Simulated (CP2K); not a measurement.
# BNH2Cl2 (BCl2(NH2)), step by step

Wanted: energy and forces (PM6), then energy and forces, then energy and forces, then energy and gradient, then energy and gradient, then energy and forces of BNH2Cl2 (BCl2(NH2)). 

Program for the calculation: CP2K 2026.2.

1 further run of the same task is left out (it didn't finish).

### Step 1. The structure to begin with

BNH2Cl2: 6 atoms, total charge 0, spin state singlet. SMILES: `NB(Cl)Cl`. One bond was lengthened or shortened from a relaxed shape.

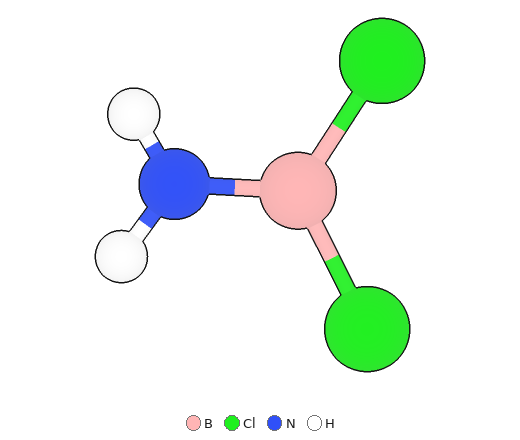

Viewed from a chosen angle; boron pink, chlorine green, nitrogen blue, hydrogen white.

### Step 2. Energy and forces at PM6 (run 1)

gas.inp

```
&GLOBAL
  PROJECT_NAME gas
  RUN_TYPE ENERGY_FORCE
  PRINT_LEVEL MEDIUM
&END GLOBAL

&FORCE_EVAL
  METHOD Quickstep
  &DFT
    CHARGE 0
    MULTIPLICITY 1
    ! Quickstep
    &QS
      METHOD PM6
      EPS_DEFAULT 1.0E-10
      &SE
        &COULOMB
          CUTOFF [angstrom] 50
          RC_RANGE [angstrom] 0
        &END COULOMB
        &EXCHANGE
          CUTOFF [angstrom] 50
          RC_RANGE [angstrom] 0
        &END EXCHANGE
      &END SE
    &END QS
    &POISSON
      PERIODIC NONE
      POISSON_SOLVER ANALYTIC
    &END POISSON
    &SCF
      SCF_GUESS ATOMIC
      EPS_SCF 1.0E-07
      MAX_SCF 100
      ADDED_MOS 2
      &DIAGONALIZATION
        ALGORITHM STANDARD
      &END DIAGONALIZATION
      &MIXING
        METHOD DIRECT_P_MIXING
        ALPHA 0.4
      &END MIXING
    &END SCF
    ! extra output
    &PRINT
      &MOMENTS
        PERIODIC F
        REFERENCE COM
        MAX_MOMENT 1
      &END MOMENTS
      &MO ON
        ENERGIES T
        OCCUPATION_NUMBERS T
        NDIGITS 6
        &EACH
          QS_SCF 0
        &END EACH
        ADD_LAST NUMERIC
      &END MO
      &HIRSHFELD OFF
      &END HIRSHFELD
    &END PRINT
  &END DFT
  &SUBSYS
    ! box in angstrom
    &CELL
      ABC [angstrom] 15.2 15.5 12.9
      PERIODIC NONE
    &END CELL
    &COORD
      B      0.196034     0.503652    -0.022104
      Cl     1.868724     0.530152     0.435206
      Cl    -0.614786     1.968002    -0.471694
      N     -0.495056    -0.697618    -0.029444
      H     -1.366870    -0.767900    -0.264590
      H     -0.072326    -1.575328     0.222006
    &END COORD
    &TOPOLOGY
      &CENTER_COORDINATES
      &END CENTER_COORDINATES
    &END TOPOLOGY
  &END SUBSYS
  ! extra output
  &PRINT
    &FORCES ON
    &END FORCES
  &END PRINT
&END FORCE_EVAL
```

The run is started by

```sh
OMP_NUM_THREADS=1 cp2k.psmp gas.inp > gas.out
```

The program printed:

```text
CP2K| version string:                                       CP2K version 2026.2
[...]
 GLOBAL| Method name                                                        CP2K
[...]
 GLOBAL| Run type                                                   ENERGY_FORCE
[...]
                             - Atoms:                                          6
[...]
                             - Spherical basis functions:                     28
[...]
 Number of electrons:                                                         24
[...]
     1 P_Mix/Diag. 0.40E+00    0.0     0.75674720       -24.5791619529 -2.46E+01
[...]
    19 DIIS/Diag.  0.33E-07    0.0     0.00000009       -28.4589027077 -1.35E-13
  *** SCF run converged in    19 steps ***
  Core-core repulsion energy [eV]:                           1215.49624135656131
  Core Hamiltonian energy [eV]:                             -1229.70259250974414
  Two-electron integral energy [eV]:                        -1520.39954912596068
  Electronic energy [eV]:                                   -1989.90236707272447
  Total energy [eV]:                                         -774.40612571616316
  Atomic reference energy [eV]:                               770.61841169461275
  Heat of formation [kcal/mol]:                               -87.34676728798544
[...]
 SE_DIPOLE| Moment [Debye]          1.42667883       2.69882668      -0.01215164
 SE_DIPOLE| Derivative [a.u.]       0.00000000       0.00000000       0.00000000
 ENERGY| Total FORCE_EVAL ( QS ) energy [hartree]            -28.458902707720156
 FORCES| Atomic forces [hartree/bohr]
 FORCES|   Atom     x               y               z               |f|
 FORCES|      1  1.92687305E-03 -8.08355906E-04  5.74809582E-04   2.16718367E-03
 FORCES|      2  1.30893105E-02  4.05848995E-03  3.06250980E-03   1.40420923E-02
 FORCES|      3 -3.15231790E-03  1.36299439E-02 -2.94830219E-03   1.42970265E-02
 FORCES|      4  4.17481045E-02 -1.55535009E-02  1.40905053E-02   4.67264160E-02
 FORCES|      5 -5.69004509E-02 -3.28547336E-03 -1.54150091E-02   5.90430195E-02
 FORCES|      6  3.28848073E-03  1.95889625E-03  6.35486674E-04   3.88010609E-03
 FORCES| Sum    -2.01227923E-16  5.41233725E-16  3.12250226E-17
 FORCES| Total atomic force                                       5.78274696E-16
[...]
```

Run time: 0.32 s. Hardware: 1 thread of Arm Neoverse V2, shared host.

### Step 3. Energy and forces at PM6 (run 2)

run.inp

```
&GLOBAL
    PROJECT run
    RUN_TYPE ENERGY_FORCE
    PRINT_LEVEL MEDIUM
&END

&FORCE_EVAL
    METHOD QUICKSTEP
    &DFT
        &QS
            METHOD PM6
            EPS_DEFAULT 1.0E-10
            &SE
                &COULOMB
                    CUTOFF [angstrom] 50
                    RC_RANGE [angstrom] 0
                &END
                &EXCHANGE
                    CUTOFF [angstrom] 50
                    RC_RANGE [angstrom] 0
                &END
            &END
        &END
        &POISSON
            PERIODIC NONE
            POISSON_SOLVER ANALYTIC
        &END
        &SCF
            SCF_GUESS ATOMIC
            EPS_SCF 1.0E-07
            MAX_SCF 100
            ADDED_MOS 2
            &DIAGONALIZATION
                ALGORITHM STANDARD
            &END
            &MIXING
                METHOD DIRECT_P_MIXING
                ALPHA 0.4
            &END
        &END
        &PRINT
            &MOMENTS
                PERIODIC F
                REFERENCE COM
                MAX_MOMENT 1
            &END
            &MO ON
                ENERGIES T
                OCCUPATION_NUMBERS T
                NDIGITS 6
                &EACH
                    QS_SCF 0
                &END
                ADD_LAST NUMERIC
            &END
            &HIRSHFELD OFF
            &END
        &END
    &END
    &SUBSYS
        &CELL
            ABC 15.3 15.5 12.9
            PERIODIC NONE
        &END
        &COORD
            B      0.244452     0.507555    -0.009045
            Cl     1.917142     0.534055     0.448265
            Cl    -0.566368     1.971905    -0.458635
            N     -0.446638    -0.693715    -0.016385
            H     -1.366870    -0.767900    -0.264590
            H     -0.023908    -1.571425     0.235065
        &END
        &TOPOLOGY
            &CENTER_COORDINATES
            &END
        &END
    &END
    &PRINT
        &FORCES ON
        &END
    &END
&END
```

The run is started by

```sh
OMP_NUM_THREADS=1 cp2k.psmp run.inp > run.out
```

The program printed:

```text
CP2K| version string:                                       CP2K version 2026.2
[...]
 GLOBAL| Method name                                                        CP2K
[...]
 GLOBAL| Run type                                                   ENERGY_FORCE
[...]
                             - Atoms:                                          6
[...]
                             - Spherical basis functions:                     28
[...]
 Number of electrons:                                                         24
[...]
     1 P_Mix/Diag. 0.40E+00    0.0     0.75683990       -24.6130084316 -2.46E+01
[...]
    19 DIIS/Diag.  0.30E-07    0.0     0.00000008       -28.4629193510 -9.24E-14
  *** SCF run converged in    19 steps ***
  Core-core repulsion energy [eV]:                           1212.54498003285016
  Core Hamiltonian energy [eV]:                             -1229.66059806829276
  Two-electron integral energy [eV]:                        -1514.79961220306768
  Electronic energy [eV]:                                   -1987.06040416982637
  Total energy [eV]:                                         -774.51542413697643
  Atomic reference energy [eV]:                               770.61841169461275
  Heat of formation [kcal/mol]:                               -89.86724894879751
[...]
 SE_DIPOLE| Moment [Debye]          1.49998288       2.71722560       0.00576966
 SE_DIPOLE| Derivative [a.u.]       0.00000000       0.00000000       0.00000000
 ENERGY| Total FORCE_EVAL ( QS ) energy [hartree]            -28.462919350952621
 FORCES| Atomic forces [hartree/bohr]
 FORCES|   Atom     x               y               z               |f|
 FORCES|      1  1.22062201E-04 -2.03530550E-03  2.56927995E-04   2.05508628E-03
 FORCES|      2  1.31110535E-02  3.98188657E-03  3.08057932E-03   1.40443980E-02
 FORCES|      3 -3.27597373E-03  1.36279332E-02 -2.98257205E-03   1.43299792E-02
 FORCES|      4  1.36786384E-02 -1.73932615E-02  6.46399327E-03   2.30524164E-02
 FORCES|      5 -2.53207464E-02 -5.71948363E-04 -6.93709584E-03   2.62600575E-02
 FORCES|      6  1.68496603E-03  2.39069558E-03  1.18167318E-04   2.92719992E-03
 FORCES| Sum    -2.77555756E-16 -1.52655666E-16  6.24500451E-17
 FORCES| Total atomic force                                       3.22863684E-16
[...]
```

Run time: 0.28 s. Hardware: 1 thread of Arm Neoverse V2, shared host.

### Step 4. Energy and forces at PM6 (run 3)

qs.inp

```
&global
   project qs
   run_type ENERGY_FORCE
   print_level MEDIUM
&end

&force_eval
   method QUICKSTEP
   &dft
      charge 0
      multiplicity 1
      &qs
         method PM6
         eps_default 1.0E-10
         &se
            &coulomb
               cutoff [angstrom] 50
               rc_range [angstrom] 0
            &end
            &exchange
               cutoff [angstrom] 50
               rc_range [angstrom] 0
            &end
         &end
      &end
      &poisson
         periodic NONE
         poisson_solver ANALYTIC
      &end
      # self-consistent field
      &scf
         scf_guess ATOMIC
         eps_scf 1.0E-07
         max_scf 100
         added_mos 2
         &diagonalization
            algorithm STANDARD
         &end
         &mixing
            method DIRECT_P_MIXING
            alpha 0.4
         &end
      &end
      # extra output
      &print
         &moments
            periodic F
            reference COM
            max_moment 1
         &end
         &mo ON
            energies T
            occupation_numbers T
            ndigits 6
            &each
               qs_scf 0
            &end
            add_last NUMERIC
         &end
         &hirshfeld OFF
         &end
      &end
   &end
   &subsys
      &cell
         abc [angstrom] 15.3 15.5 12.9
         periodic NONE
      &end
      &coord
         B      0.292870     0.511458     0.004015
         Cl     1.965560     0.537958     0.461325
         Cl    -0.517950     1.975808    -0.445575
         N     -0.398220    -0.689812    -0.003325
         H     -1.366870    -0.767900    -0.264590
         H      0.024510    -1.567522     0.248125
      &end
      &topology
         &center_coordinates
         &end
      &end
   &end
   # extra output
   &print
      &forces ON
      &end
   &end
&end
```

The run is started by

```sh
OMP_NUM_THREADS=1 cp2k.psmp -i qs.inp > qs.out 2>&1
```

The program printed:

```text
CP2K| version string:                                       CP2K version 2026.2
[...]
 GLOBAL| Method name                                                        CP2K
[...]
 GLOBAL| Run type                                                   ENERGY_FORCE
[...]
                             - Atoms:                                          6
[...]
                             - Spherical basis functions:                     28
[...]
 Number of electrons:                                                         24
[...]
     1 P_Mix/Diag. 0.40E+00    0.0     0.75545279       -24.6442937629 -2.46E+01
[...]
    19 DIIS/Diag.  0.27E-07    0.0     0.00000007       -28.4640158111 -7.82E-14
  *** SCF run converged in    19 steps ***
  Core-core repulsion energy [eV]:                           1209.68887716896484
  Core Hamiltonian energy [eV]:                             -1229.58000196887883
  Two-electron integral energy [eV]:                        -1509.30827106785478
  Electronic energy [eV]:                                   -1984.23413750280611
  Total energy [eV]:                                         -774.54526033384150
  Atomic reference energy [eV]:                               770.61841169461275
  Heat of formation [kcal/mol]:                               -90.55528804823876
[...]
 SE_DIPOLE| Moment [Debye]          1.58156506       2.73849336       0.02557015
 SE_DIPOLE| Derivative [a.u.]       0.00000000       0.00000000       0.00000000
 ENERGY| Total FORCE_EVAL ( QS ) energy [hartree]            -28.464015811059994
 FORCES| Atomic forces [hartree/bohr]
 FORCES|   Atom     x               y               z               |f|
 FORCES|      1 -1.57880255E-03 -3.23478304E-03 -3.59413390E-05   3.59968479E-03
 FORCES|      2  1.31561873E-02  3.91863219E-03  3.10299208E-03   1.40737167E-02
 FORCES|      3 -3.40515281E-03  1.36397267E-02 -3.02052320E-03   1.43791784E-02
 FORCES|      4 -1.08070732E-02 -1.88942789E-02 -2.04598234E-04   2.17676013E-02
 FORCES|      5  2.33089402E-03  1.86561475E-03  4.76945105E-04   3.02341892E-03
 FORCES|      6  3.03947216E-04  2.70508829E-03 -3.18874416E-04   2.74072389E-03
 FORCES| Sum     4.16333634E-17  1.01307851E-15 -2.18575158E-16
 FORCES| Total atomic force                                       1.03722539E-15
[...]
```

Wall time 0.26 s (1 thread of Arm Neoverse V2, shared host).

(Part 1 of 2 ends here.)
